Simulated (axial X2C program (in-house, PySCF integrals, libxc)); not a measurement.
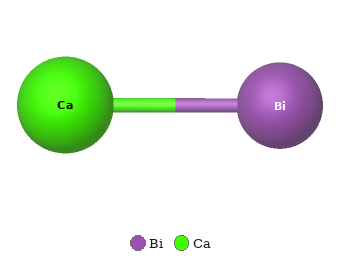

*The molecule at the reference distance of 3.001 Å.*

**Run report: BiCa, relativistic diatomic calculation**

System: BiCa, single determinant with M_S = 3/2 and |Λ| = 0.
Method: HF, spin-free X2C-1e, Bi dyall-cv3z, Ca dyall-cv3z (cores contracted) (axial X2C program (in-house, PySCF integrals, libxc)).

Input:
```
{"zs": [83, 20], "q": 0, "bas": ["dyall-cv3z", "dyall-cv3z"], "levels": ["PBE0", "HF", "TPSSh"], "cc": true, "r0": 3.22, "thr": -1.0, "nmax": 90, "npts": 10, "nst": 2, "ntry": 6}
```

The line is the task of a batch: nuclear charges, charge, bases, the levels to run, a first guess of the distance and further settings. This report covers HF without spin-orbit coupling. The log is that of the reference distance 3.001 Å.

Hardware: 1 thread of Arm Neoverse V1, 24 GiB of memory available, shared host.

The run was one of a batch that the task file lists, launched with:
```bash
python <driver script> task.json out
```

Log:
```
spin-free X2C-1e  HF
basis functions 260  fitting functions 1200  grid points 5804
iter        total energy     max residual
   1     -22209.089072250     6.47e-01
   2     -22209.129536433     1.45e-02
   3     -22209.131342973     2.61e-02
   4     -22209.131992390     8.82e-03
   5     -22209.132269823     3.71e-03
   6     -22209.132375750     3.77e-03
   7     -22209.132388336     8.20e-04
   8     -22209.132391083     4.36e-04
   9     -22209.132391597     2.65e-04
  10     -22209.132391771     4.09e-05
  11     -22209.132391815     5.82e-05
  12     -22209.132391829     2.72e-05
  13     -22209.132391832     4.00e-06
  14     -22209.132391832     4.06e-06
  15     -22209.132391832     1.75e-06
converged
one-electron -30957.84703631  Coulomb 8889.24972652  exact exchange -433.24890081  xc functional 0.00000000  nuclear repulsion 292.71381877
correlated 7  virtual 301  natural virtual 90  E(MP2) -0.081958441  MP2 remainder -0.002150124
iter   CCSD correlation   residual
   1     -0.091390475   9.51e-02
   2     -0.095324546   3.82e-02
   3     -0.095675751   1.51e-02
   4     -0.095797579   7.33e-03
   5     -0.095810175   3.16e-03
   6     -0.095814309   9.85e-04
   7     -0.095818887   3.53e-04
   8     -0.095818426   1.42e-04
   9     -0.095818518   5.40e-05
  10     -0.095818693   1.96e-05
  11     -0.095818808   7.66e-06
  12     -0.095818853   2.71e-06
  13     -0.095818864   1.26e-06
(T) -0.004007807083449654  T1 0.0303  D1 0.0535  max T2 0.045
```

The points of the curve:

| R (Å) | E (hartree) | dipole (D; origin at the first atom, positive when the second is positive) | highest filled (eV) | lowest empty (eV) |
| --- | --- | --- | --- | --- |
| 2.911 | −22209.127653 | 2.93 | −5.54 | 0.06 |
| 3.001 | −22209.132392 | 3.10 | −5.59 | 0.03 |
| 3.106 | −22209.135616 | 3.30 | −5.65 | 0.00 |
| 3.211 | −22209.136983 | 3.48 | −5.71 | −0.04 |
| 3.346 | −22209.136848 | 3.62 | −5.77 | −0.07 |

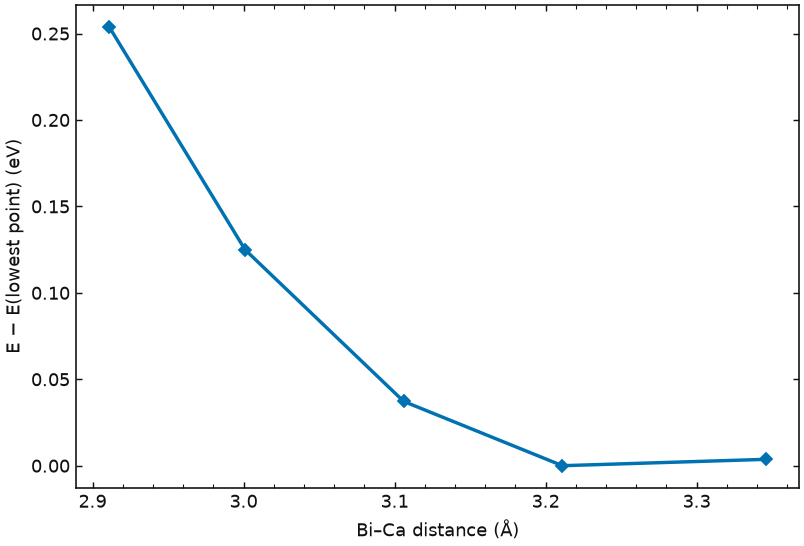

*Energy at 5 bond lengths, for one set of occupations held fixed; the line joins the points.*

The lowest point is at 3.21 Å; the points are too few or too rough near it for spectroscopic constants. The lowest point lies 0.36 eV below Bi + Ca.

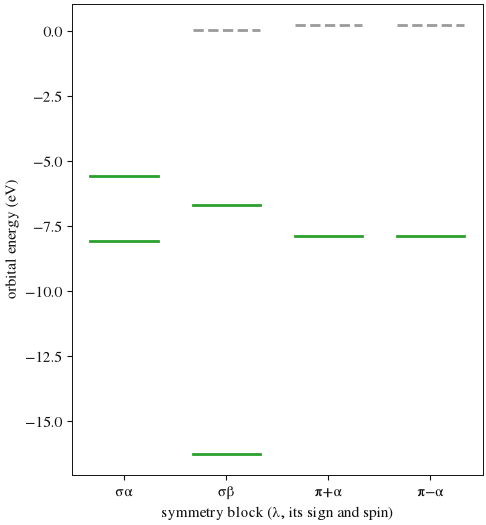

*Orbital energies near the frontier at 3.00 Å, filled (solid) and empty (dashed); a label such as π−α means λ = −1 and α spin.*

The highest filled orbital (σα; 52 % Ca s, 34 % Ca p) lies at −5.59 eV, the lowest empty one (σβ; 76 % Ca s, 14 % Ca p) at 0.03 eV.

Key numbers:

```
                    quantity      value
                     outcome  converged
largest ⟨S²⟩ along the curve       3.79
                   wall time       11 s
                 peak memory   0.66 GiB
```

Notes:

Hartree–Fock lacks correlation, so it usually binds too weakly. Caveats: 5 of the 10 points asked for were kept.
